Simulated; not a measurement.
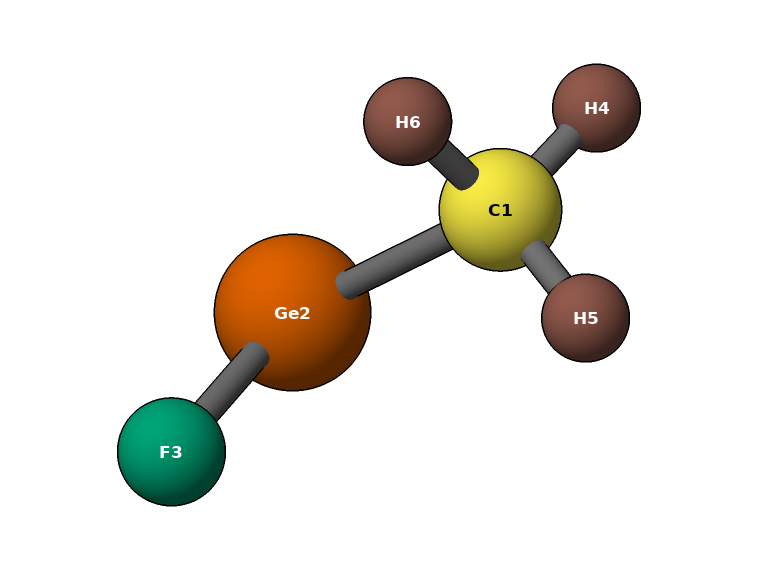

The questions are on Mulliken charges. Geometry: atoms displaced at random (about 0.05 Å) from a stationary point of GFN2-xTB. Level of theory: RHF-CCSD(T), frozen core with filled d shells/def2-TZVPP.

Give the Mulliken charges atom by atom.

```tsv
atom	value (e)
C1	−0.45
Ge2	0.53
F3	−0.37
H4	0.09
H5	0.10
H6	0.09
```

Mulliken values depend strongly on the basis set and can even reverse the polarity of a bond.

Cost: the run behind this (6 atoms in its input) took 14 s (wall time) on 8 threads (processor not recorded). The program was a development build.
